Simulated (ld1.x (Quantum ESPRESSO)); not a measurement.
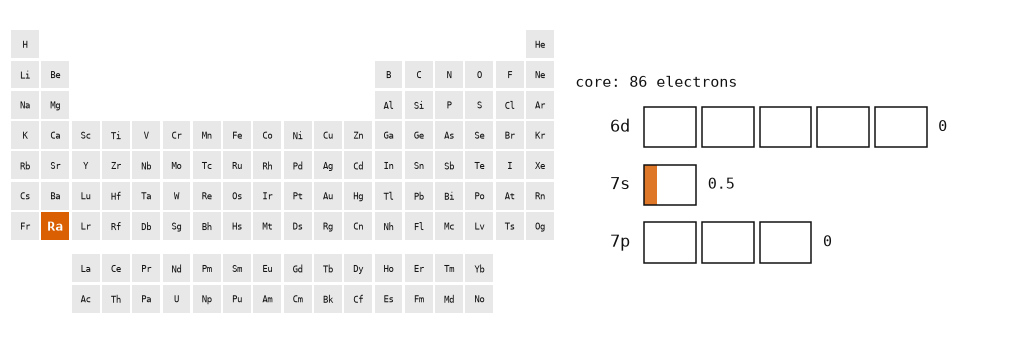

Fig. 1: Left, the place of radium in the periodic table; right, the valence shells of the reference configuration: a box for each of the 2l + 1 orbitals, shaded by the share of the shell that is filled, with the electron count at the right.

Run report: Ra, pseudopotential generation

- system: radium (Ra, Z = 88), core [Rn], reference valence 6d0 7s0.5 7p0 (an ion of charge +1.5), valence charge 2.
- method: TM semilocal potential, PW91, scalar-relativistic, made with ld1.x (Quantum ESPRESSO) 7.5

Outcome:

- outcome: not converged
- hardware: 1 CPU thread, shared host
- wall time: 0.67 s

Diagnosis:

The pseudo-atom did not reach self-consistency.

Input file:
```
 &input
   title='Ra', zed=88., rel=1, dft='PW91', iswitch=3,
   config='[Rn] 6d0 7s0.5 7p0',
   nld=3, rlderiv=3.45, eminld=-3.0, emaxld=5.0, deld=0.02
 /
 &inputp
   pseudotype=1, tm=.true., lloc=1,
   nlcc=.false.,
   file_pseudopw='Ra.pp', file_wfcaegen='ae.wfc', file_wfcncgen='nc.wfc'
 /
3
7S  1  0   0.50   0.00  3.08  3.08  0.0
6D  3  2   0.00   0.00  3.12  3.12  0.0
7P  2  1   0.00   0.00  3.16  3.16  0.0
 &test
   configts(1)='6d0 7s0.5 7p0'
 /
```

Run as:
```bash
ld1.x < Ra.in > Ra.out
```

The program's output:
```
     Program LD1 v.7.5
     --------------------------- All-electron run ----------------------------

     Ra
     scalar relativistic calculation

     atomic number is 88.00
     dft =PW91   lsd =0 sic =0 latt =0  beta=0.20 tr2=1.0E-14
     Exchange-correlation= PW91
                           (   1   4   2   2   0   0   0)
     mesh =1287 r(mesh) =  99.25211 a.u. xmin = -7.00 dx = 0.01250
     1 Ry =  13.60569312 eV, c = 137.03599908

     n l     nl                  e(Ry)          e(Ha)          e(eV)
     1 0     1S 1( 2.00)     -7663.0268     -3831.5134   -104260.7906
     2 0     2S 1( 2.00)     -1408.8244      -704.4122    -19168.0321
     2 1     2P 1( 6.00)     -1186.5787      -593.2894    -16144.2257
     3 0     3S 1( 2.00)      -349.9603      -174.9801     -4761.4524
     3 1     3P 1( 6.00)      -287.5588      -143.7794     -3912.4372
     4 0     4S 1( 2.00)       -86.3557       -43.1779     -1174.9294
     4 1     4P 1( 6.00)       -65.9485       -32.9742      -897.2744
     3 2     3D 1(10.00)      -229.8426      -114.9213     -3127.1681
     5 0     5S 1( 2.00)       -18.4866        -9.2433      -251.5232
     5 1     5P 1( 6.00)       -12.3952        -6.1976      -168.6446
     4 2     4D 1(10.00)       -44.2018       -22.1009      -601.3962
     6 0     6S 1( 2.00)        -3.2285        -1.6142       -43.9253
     5 2     5D 1(10.00)        -5.7476        -2.8738       -78.2006
     4 3     4F 1(14.00)       -20.6976       -10.3488      -281.6056
     6 1     6P 1( 6.00)        -1.8665        -0.9333       -25.3954
     6 2     6D 1( 0.00)        -0.6505        -0.3252        -8.8501
     7 0     7S 1( 0.50)        -0.7446        -0.3723       -10.1305
     7 1     7P 1( 0.00)        -0.4946        -0.2473        -6.7288

     final scf error:  3.3E-15 reached in  38 iterations

     Etot =  -49952.126340 Ry,  -24976.063170 Ha, -679633.301824 eV

     Ekin =   57798.398038 Ry,   28899.199019 Ha,  786387.266708 eV
     Encl = -125622.293202 Ry,  -62811.146601 Ha,-1709178.370717 eV
     Eh   =   18748.090922 Ry,    9374.045461 Ha,  255080.771727 eV
     Exc  =    -876.322098 Ry,    -438.161049 Ha,  -11922.969542 eV

     normalization and overlap integrals

     s(1S/1S) =  1.000000  <r> =   0.0145  <r2> =    0.0003  r(max) =   0.0087
     s(2S/2S) =  1.000000  <r> =   0.0612  <r2> =    0.0044  r(max) =   0.0516
     s(2P/2P) =  1.000000  <r> =   0.0564  <r2> =    0.0039  r(max) =   0.0438
     s(3S/3S) =  1.000000  <r> =   0.1578  <r2> =    0.0285  r(max) =   0.1455
     s(3P/3P) =  1.000000  <r> =   0.1611  <r2> =    0.0301  r(max) =   0.1474
     s(4S/4S) =  1.000000  <r> =   0.3438  <r2> =    0.1333  r(max) =   0.3239
     s(4P/4P) =  1.000000  <r> =   0.3687  <r2> =    0.1543  r(max) =   0.3448
     s(3D/3D) =  1.000000  <r> =   0.1463  <r2> =    0.0250  r(max) =   0.1207
     s(5S/5S) =  1.000000  <r> =   0.7313  <r2> =    0.5977  r(max) =   0.6857
     s(5P/5P) =  1.000000  <r> =   0.8254  <r2> =    0.7650  r(max) =   0.7673
     s(4D/4D) =  1.000000  <r> =   0.3842  <r2> =    0.1700  r(max) =   0.3491
     s(6S/6S) =  1.000000  <r> =   1.6701  <r2> =    3.1178  r(max) =   1.5071
     s(5D/5D) =  1.000000  <r> =   0.9955  <r2> =    1.1291  r(max) =   0.8804
     s(4F/4F) =  1.000000  <r> =   0.3877  <r2> =    0.1772  r(max) =   0.3081
     s(6P/6P) =  1.000000  <r> =   2.0712  <r2> =    4.8253  r(max) =   1.8407
     s(6D/6D) =  1.000000  <r> =   3.3648  <r2> =   13.0593  r(max) =   2.7460
     s(7S/7S) =  1.000000  <r> =   4.1346  <r2> =   19.1005  r(max) =   3.7068
     s(7P/7P) =  1.000000  <r> =   5.3801  <r2> =   32.1697  r(max) =   4.8801

     ------------------------ End of All-electron run ------------------------

     --------------------- Generating NC pseudopotential ---------------------

      Generating local pot.: lloc=1, matching radius rcloc =   3.1600

      Wfc   7S  rcut= 3.073  Using Troullier-Martins method

      Wfc   6D  rcut= 3.151  Using Troullier-Martins method

     ------------------- End of pseudopotential generation -------------------

     --------------------------- All-electron run ----------------------------

     Ra
     scalar relativistic calculation

     atomic number is 88.00
     dft =PW91   lsd =0 sic =0 latt =0  beta=0.20 tr2=1.0E-14
     Exchange-correlation= PW91
                           (   1   4   2   2   0   0   0)
     mesh =1287 r(mesh) =  99.25211 a.u. xmin = -7.00 dx = 0.01250
     1 Ry =  13.60569312 eV, c = 137.03599908

     n l     nl                  e(Ry)          e(Ha)          e(eV)
     1 0     1S 1( 2.00)     -7663.0268     -3831.5134   -104260.7906
     2 0     2S 1( 2.00)     -1408.8244      -704.4122    -19168.0321
     2 1     2P 1( 6.00)     -1186.5787      -593.2894    -16144.2257
     3 0     3S 1( 2.00)      -349.9603      -174.9801     -4761.4524
     3 1     3P 1( 6.00)      -287.5588      -143.7794     -3912.4372
     4 0     4S 1( 2.00)       -86.3557       -43.1779     -1174.9294
     4 1     4P 1( 6.00)       -65.9485       -32.9742      -897.2744
     3 2     3D 1(10.00)      -229.8426      -114.9213     -3127.1681
     5 0     5S 1( 2.00)       -18.4866        -9.2433      -251.5232
     5 1     5P 1( 6.00)       -12.3952        -6.1976      -168.6446
     4 2     4D 1(10.00)       -44.2018       -22.1009      -601.3962
     6 0     6S 1( 2.00)        -3.2285        -1.6142       -43.9253
     5 2     5D 1(10.00)        -5.7476        -2.8738       -78.2006
     4 3     4F 1(14.00)       -20.6976       -10.3488      -281.6056
     6 1     6P 1( 6.00)        -1.8665        -0.9333       -25.3954
     6 2     6D 1( 0.00)        -0.6505        -0.3252        -8.8501
     7 0     7S 1( 0.50)        -0.7446        -0.3723       -10.1305
     7 1     7P 1( 0.00)        -0.4946        -0.2473        -6.7288

     final scf error:  3.3E-15 reached in  38 iterations

     Etot =  -49952.126340 Ry,  -24976.063170 Ha, -679633.301824 eV

     Ekin =   57798.398038 Ry,   28899.199019 Ha,  786387.266708 eV
     Encl = -125622.293202 Ry,  -62811.146601 Ha,-1709178.370717 eV
     Eh   =   18748.090922 Ry,    9374.045461 Ha,  255080.771727 eV
     Exc  =    -876.322098 Ry,    -438.161049 Ha,  -11922.969542 eV

     normalization and overlap integrals

     s(1S/1S) =  1.000000  <r> =   0.0145  <r2> =    0.0003  r(max) =   0.0087
     s(2S/2S) =  1.000000  <r> =   0.0612  <r2> =    0.0044  r(max) =   0.0516
     s(2P/2P) =  1.000000  <r> =   0.0564  <r2> =    0.0039  r(max) =   0.0438
     s(3S/3S) =  1.000000  <r> =   0.1578  <r2> =    0.0285  r(max) =   0.1455
     s(3P/3P) =  1.000000  <r> =   0.1611  <r2> =    0.0301  r(max) =   0.1474
     s(4S/4S) =  1.000000  <r> =   0.3438  <r2> =    0.1333  r(max) =   0.3239
     s(4P/4P) =  1.000000  <r> =   0.3687  <r2> =    0.1543  r(max) =   0.3448
     s(3D/3D) =  1.000000  <r> =   0.1463  <r2> =    0.0250  r(max) =   0.1207
     s(5S/5S) =  1.000000  <r> =   0.7313  <r2> =    0.5977  r(max) =   0.6857
     s(5P/5P) =  1.000000  <r> =   0.8254  <r2> =    0.7650  r(max) =   0.7673
     s(4D/4D) =  1.000000  <r> =   0.3842  <r2> =    0.1700  r(max) =   0.3491
     s(6S/6S) =  1.000000  <r> =   1.6701  <r2> =    3.1178  r(max) =   1.5071
     s(5D/5D) =  1.000000  <r> =   0.9955  <r2> =    1.1291  r(max) =   0.8804
     s(4F/4F) =  1.000000  <r> =   0.3877  <r2> =    0.1772  r(max) =   0.3081
     s(6P/6P) =  1.000000  <r> =   2.0712  <r2> =    4.8253  r(max) =   1.8407
     s(6D/6D) =  1.000000  <r> =   3.3648  <r2> =   13.0593  r(max) =   2.7460
     s(7S/7S) =  1.000000  <r> =   4.1346  <r2> =   19.1005  r(max) =   3.7068
     s(7P/7P) =  1.000000  <r> =   5.3801  <r2> =   32.1697  r(max) =   4.8801

     ------------------------ End of All-electron run ------------------------

     Computing logarithmic derivative in   3.46057
     Message from routine run_pseudo:
     Warning: convergence not achieved
     Computing logarithmic derivative in   3.46057
     Computing the partial wave expansion
     R is outside the sphere for l=    0 j= 0.00
       no projector for channel:   1
     R is outside the sphere for l=    2 j= 0.00

     ---------------------- Testing the pseudopotential ----------------------

     Ra
     scalar relativistic calculation

     atomic number is 88.00   valence charge is  2.00
     dft =PW91   lsd =0 sic =0 latt =0  beta=0.20 tr2=1.0E-14
     mesh =1287 r(mesh) =  99.25211 xmin = -7.00 dx = 0.01250

     n l     nl             e AE (Ry)        e PS (Ry)    De AE-PS (Ry)
     3 2     6D   1( 0.00)       -0.65047       -0.65047       -0.00000
     1 0     7S   1( 0.50)       -0.74458       -0.74458       -0.00000
     2 1     7P   1( 0.00)       -0.49456       -0.49455       -0.00000

     eps = 1.2E-08  iter =201

     Etot =  -49952.126340 Ry,  -24976.063170 Ha, -679633.301824 eV
     Etotps =    -0.401359 Ry,      -0.200680 Ha,      -5.460771 eV

     Ekin =       0.096684 Ry,       0.048342 Ha,       1.315448 eV
     Encl =      -0.140513 Ry,      -0.070256 Ha,      -1.911774 eV
     Ehrt =       0.054206 Ry,       0.027103 Ha,       0.737511 eV
     Ecxc =      -0.086215 Ry,      -0.043107 Ha,      -1.173010 eV
     Epseu=      -0.325521 Ry,      -0.162761 Ha,      -4.428945 eV

     ---------------------- End of pseudopotential test ----------------------
```
